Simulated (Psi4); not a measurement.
# Run report: GeH₂Cl, property calculation

System: GeH₂Cl, multiplicity 2, SMILES [Cl][GeH2].
Method: B3LYP/cc-pVDZ, UKS (Psi4 1.11).

The geometry comes from this level: PBE0-D4/def2-TZVP.

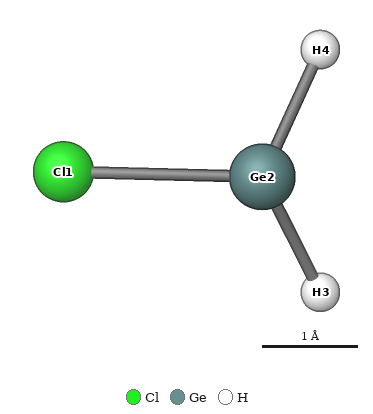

**Figure 1.** The input geometry (ball-and-stick view, seen on its broad side; atoms are numbered from 1 in the order of the input). Sticks mark near contacts.

Input (clgeh2.inp)
```
memory 1.6 GB

molecule molecule1 {
  0 2
  Cl    -1.562900     0.305200     0.993500
  Ge     0.106700    -0.451100    -0.141600
  H      0.072700     0.259600    -1.514200
  H      1.383400    -0.113700     0.662300
  symmetry c1
}

set {
  basis cc-pVDZ
  reference uks
  puream true
  scf_type pk
  dft_radial_points 75
  dft_spherical_points 302
  maxiter 100
}

E, wfn = energy("b3lyp", return_wfn=True)
oeprop(wfn, "DIPOLE", "QUADRUPOLE", "MULLIKEN_CHARGES", "LOWDIN_CHARGES")
```

Machine: 1 thread of Intel Xeon (Granite Rapids), 12 GiB of memory available, shared host.

Command:
```bash
psi4 clgeh2.inp clgeh2.out -n 1
```

The program's output
```
Psi4 1.11 release

   => Loading Basis Set <=

    Name: CC-PVDZ
    Role: ORBITAL
    Keyword: BASIS

         ---------------------------------------------------------
                                   SCF
                              UKS Reference
                        1 Threads,   1525 MiB Core
         ---------------------------------------------------------

  ==> Geometry <==

    Molecular point group: c1
    Full point group: C1

    Geometry (in Angstrom), charge = 0, multiplicity = 2:

       Center              X                  Y                   Z               Mass
    ------------   -----------------  -----------------  -----------------  -----------------
         CL          -1.154463426211     0.508312299335     0.782367891018    34.968852682000
         GE           0.515136573789    -0.247987700665    -0.352732108982    73.921177761000
         H            0.481136573789     0.462712299335    -1.725332108982     1.007825032230
         H            1.791836573789     0.089412299335     0.451167891018     1.007825032230

  Running in c1 symmetry.

  Rotational constants: A =      3.85721  B =      0.14790  C =      0.14500 [cm^-1]
  Rotational constants: A = 115636.26326  B =   4433.91740  C =   4347.12679 [MHz]
  Nuclear repulsion =  161.647276263878894

  Charge       = 0
  Multiplicity = 2
  Electrons    = 51
  Nalpha       = 26
  Nbeta        = 25

  ==> Algorithm <==

  SCF Algorithm Type is PK.
  DIIS enabled.
  MOM disabled.
  Fractional occupation disabled.
  Guess Type is SAD.
  Energy threshold   = 1.00e-06
  Density threshold  = 1.00e-06
  Integral threshold = 1.00e-12

  ==> Primary Basis <==

  Basis Set: CC-PVDZ
    Blend: CC-PVDZ
    Number of shells: 25
    Number of basis functions: 55
    Number of Cartesian functions: 58
    Spherical Harmonics?: true
    Max angular momentum: 2

  ==> DFT Potential <==

   => LibXC <=

    Version 7.1.2

   => Composite Functional: B3LYP <=

    B3LYP Hyb-GGA Exchange-Correlation Functional

    Deriv               =              1
    GGA                 =           TRUE
    Meta                =          FALSE

    Exchange Hybrid     =           TRUE
    MP2 Hybrid          =          FALSE

   => Exchange Functionals <=

    0.0800   Slater exchange
    0.7200         Becke 88

   => Exact (HF) Exchange <=

    0.2000               HF

   => Correlation Functionals <=

    0.1900   Vosko, Wilk & Nusair (VWN5_RPA)
    0.8100   Lee, Yang & Parr

   => LibXC Density Thresholds  <==

    XC_HYB_GGA_XC_B3LYP:  1.00E-15

   => Molecular Quadrature <=

    Radial Scheme          =       TREUTLER
    Pruning Scheme         =           NONE
    Nuclear Scheme         =       TREUTLER

    Blocking Scheme        =         OCTREE
    BS radius alpha        =              1
    Pruning alpha          =              1
    Radial Points          =             75
    Spherical Points       =            302
    Total Points           =          85904
    Total Blocks           =            708
    Max Points             =            256
    Max Functions          =             55
    Weights Tolerance      =       1.00E-15

  ==> Integral Setup <==

  Using in-core PK algorithm.
   Calculation information:
      Number of atoms:                   4
      Number of AO shells:              25
      Number of primitives:            150
      Number of atomic orbitals:        58
      Number of basis functions:        55

      Integral cutoff                 1.00e-12
      Number of threads:                 1

  Performing in-core PK
  Using 2373140 doubles for integral storage.
  We computed 52902 shell quartets total.
  Whereas there are 52975 unique shell quartets.

  ==> DiskJK: Disk-Based J/K Matrices <==

    J tasked:                  Yes
    K tasked:                  Yes
    wK tasked:                  No
    Memory [MiB]:             1009
    Schwarz Cutoff:          1E-12

  Cached 100.0% of DFT collocation blocks in 0.132 [GiB].

  Minimum eigenvalue in the overlap matrix is 1.8357500910E-02.
  Reciprocal condition number of the overlap matrix is 5.3886794356E-03.
    Using symmetric orthogonalization.

  ==> Pre-Iterations <==

  SCF Guess: Superposition of Atomic Densities via on-the-fly atomic UHF (no occupation information).

   -------------------------
    Irrep   Nso     Nmo
   -------------------------
     A         55      55
   -------------------------
    Total      55      55
   -------------------------

  ==> Iterations <==

                        Total Energy        Delta E     RMS |[F,P]|

   @UKS iter SAD: -2534.85880168887843   -2.53486e+03   0.00000e+00
   @UKS iter   1: -2537.68875694160351   -2.82996e+00   2.05926e-02 DIIS/ADIIS
   @UKS iter   2: -2537.77103948441891   -8.22825e-02   2.32488e-02 DIIS/ADIIS
   @UKS iter   3: -2538.42712708754698   -6.56088e-01   1.26022e-03 DIIS/ADIIS
   @UKS iter   4: -2538.42908168110671   -1.95459e-03   8.50848e-04 DIIS/ADIIS
   @UKS iter   5: -2538.43039386658984   -1.31219e-03   1.92264e-04 DIIS/ADIIS
   @UKS iter   6: -2538.43049199728421   -9.81307e-05   4.87826e-05 DIIS
   @UKS iter   7: -2538.43049821352224   -6.21624e-06   1.65717e-05 DIIS
   @UKS iter   8: -2538.43049905372072   -8.40198e-07   2.06822e-06 DIIS
   @UKS iter   9: -2538.43049906831357   -1.45928e-08   4.34011e-07 DIIS
  Energy and wave function converged.

  ==> Post-Iterations <==

   Electrons on quadrature grid:
      Nalpha   =   26.0000029808 ; deviation = 2.981e-06
      Nbeta    =   25.0000030063 ; deviation = 3.006e-06
      Ntotal   =   51.0000059872 ; deviation = 5.987e-06

   @Spin Contamination Metric:   1.304642413E-03
   @S^2 Expected:                7.500000000E-01
   @S^2 Observed:                7.513046424E-01
   @S   Expected:                5.000000000E-01
   @S   Observed:                5.000000000E-01

    Orbital Energies [Eh]
    ---------------------

    Alpha Occupied:

       1A   -398.817222     2A   -101.533918     3A    -49.858834
       4A    -44.381713     5A    -44.380666     6A    -44.379566
       7A     -9.453112     8A     -7.213634     9A     -7.207868
      10A     -7.206309    11A     -6.273912    12A     -4.447025
      13A     -4.444488    14A     -4.440976    15A     -1.265512
      16A     -1.263489    17A     -1.260863    18A     -1.260178
      19A     -1.258458    20A     -0.819854    21A     -0.560293
      22A     -0.385622    23A     -0.384418    24A     -0.339859
      25A     -0.313785    26A     -0.231909

    Alpha Virtual:

      27A     -0.016644    28A      0.029272    29A      0.050153
      30A      0.228444    31A      0.246704    32A      0.247548
      33A      0.273490    34A      0.337362    35A      0.342960
      36A      0.407558    37A      0.441039    38A      0.445767
      39A      0.537936    40A      0.583338    41A      0.591021
      42A      0.716656    43A      0.731464    44A      0.751162
      45A      0.811301    46A      0.818709    47A      0.843206
      48A      0.851534    49A      1.213824    50A      1.276603
      51A      1.412004    52A      1.452386    53A      1.546436
      54A      1.763419    55A      1.889927

    Beta Occupied:

       1A   -398.815973     2A   -101.533034     3A    -49.858004
       4A    -44.380385     5A    -44.379302     6A    -44.378997
       7A     -9.452245     8A     -7.212358     9A     -7.205826
      10A     -7.205792    11A     -6.271615    12A     -4.444926
      13A     -4.440690    14A     -4.440019    15A     -1.263051
      16A     -1.259694    17A     -1.259642    18A     -1.256662
      19A     -1.255641    20A     -0.814296    21A     -0.541017
      22A     -0.375474    23A     -0.375115    24A     -0.328209
      25A     -0.309252

    Beta Virtual:

      26A     -0.133788    27A     -0.006599    28A      0.038910
      29A      0.068240    30A      0.241109    31A      0.250055
      32A      0.252958    33A      0.296267    34A      0.347886
      35A      0.364466    36A      0.424149    37A      0.456899
      38A      0.458240    39A      0.553858    40A      0.587787
      41A      0.593432    42A      0.722935    43A      0.736846
      44A      0.758398    45A      0.818211    46A      0.822167
      47A      0.854668    48A      0.864994    49A      1.220307
      50A      1.290158    51A      1.423084    52A      1.465927
      53A      1.559246    54A      1.775313    55A      1.901950

    Final Occupation by Irrep:
              A
    DOCC [    25 ]
    SOCC [     1 ]
    NA   [    26 ]
    NB   [    25 ]

  @UKS Final Energy: -2538.43049906831357

   => Energetics <=

    Nuclear Repulsion Energy =            161.6472762638788936
    One-Electron Energy =               -3852.4500451140602308
    Two-Electron Energy =                1239.3119452504038236
    DFT Exchange-Correlation Energy =     -86.9396754685364499
    Empirical Dispersion Energy =           0.0000000000000000
    VV10 Nonlocal Energy =                  0.0000000000000000
    Total Energy =                      -2538.4304990683140204

  UHF NO Occupations:
  HONO-2 :   24  A 1.9999210
  HONO-1 :   25  A 1.9995728
  HONO-0 :   26  A 1.0000000
  LUNO+0 :   27  A 0.0004272
  LUNO+1 :   28  A 0.0000790
  LUNO+2 :   29  A 0.0000694
  LUNO+3 :   30  A 0.0000413

Computation Completed

Properties will be evaluated at   0.000000,   0.000000,   0.000000 [a0]

Properties computed using the SCF density matrix

 Multipole Moments:

 ------------------------------------------------------------------------------------
     Multipole            Electronic (a.u.)      Nuclear  (a.u.)        Total (a.u.)
 ------------------------------------------------------------------------------------

 L = 1.  Multiply by 2.5417464519 to convert [e a0] to [Debye]
 Dipole X            :          2.1968098           -1.6412928            0.5555170
 Dipole Y            :         -2.6081169            2.3769490           -0.2311678
 Dipole Z            :         -1.7699794            1.3958697           -0.3741097
 Magnitude           :                                                    0.7085166

 ------------------------------------------------------------------------------------

	total time  =          8 seconds =       0.13 minutes

Properties will be evaluated at   0.000000,   0.000000,   0.000000 [a0]
OEProp: No title given, name of density matrix used for the following properties is 'SCF alpha density'

 Multipole Moments:

 ------------------------------------------------------------------------------------
     Multipole            Electronic (a.u.)      Nuclear  (a.u.)        Total (a.u.)
 ------------------------------------------------------------------------------------

 L = 1.  Multiply by 2.5417464519 to convert [e a0] to [Debye]
 Dipole X            :          2.1968098           -1.6412928            0.5555170
 Dipole Y            :         -2.6081169            2.3769490           -0.2311678
 Dipole Z            :         -1.7699794            1.3958697           -0.3741097
 Magnitude           :                                                    0.7085166

 L = 2.  Multiply by 1.3450342976 to convert [e a0^2] to [Debye ang]
 Quadrupole XX       :       -146.8636529          123.5275299          -23.3361230
 Quadrupole XY       :         48.8525754          -48.8562963           -0.0037209
 Quadrupole XZ       :         75.7503131          -75.6741668            0.0761464
 Quadrupole YY       :        -46.8555337           23.5065832          -23.3489504
 Quadrupole YZ       :        -31.4537332           31.4319181           -0.0218151
 Quadrupole ZZ       :        -85.9929520           62.7345144          -23.2584376
 Traceless XX        :        -53.6262734           53.6046541           -0.0216193
 Traceless YY        :         46.3818458          -46.4162926           -0.0344468
 Traceless ZZ        :          7.2444275           -7.1883614            0.0560661

 ------------------------------------------------------------------------------------
  Mulliken Charges: (a.u.)
   Center  Symbol    Alpha    Beta     Spin     Total
       1    CL     8.66679  8.57169  0.09510 -0.23848
       2    GE    16.22256 15.46869  0.75387  0.30876
       3     H     0.55533  0.47981  0.07552 -0.03514
       4     H     0.55533  0.47981  0.07551 -0.03514

   Total alpha = 26.00000, Total beta = 25.00000, Total charge =  0.00000

  Lowdin Charges: (a.u.)
   Center  Symbol    Alpha    Beta     Spin     Total
       1    CL     8.58207  8.47863  0.10345 -0.06070
       2    GE    16.31138 15.52577  0.78561  0.16285
       3     H     0.55327  0.49780  0.05548 -0.05107
       4     H     0.55328  0.49780  0.05547 -0.05108

  Total alpha = 26.00000, Total beta = 25.00000, Total charge =  0.00000

    Psi4 run time: 0:00:08.46
```

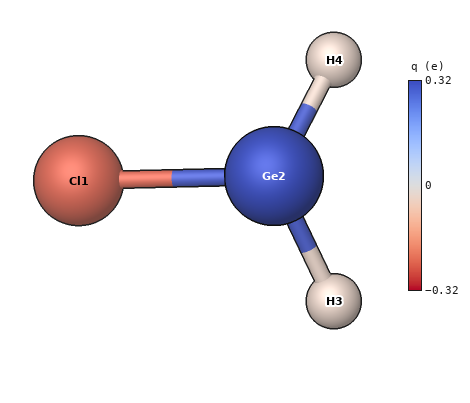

**Figure 2.** Mulliken charges, as the colour of each atom (ball-and-stick view, seen on its broad side; atoms are numbered from 1 in the order of the input; Mulliken charges depend strongly on the basis). By element: Cl −0.24, Ge +0.31 and H −0.04 e.

Key numbers

| quantity | value |
| --- | --- |
| outcome | converged |
| total energy | −2538.430499 hartree |
| basis functions | 55 |
| ⟨S²⟩ | 0.751 |
| dipole moment | 1.80 D |
| wall time | 9.6 s |
| peak memory | 0.58 GiB |
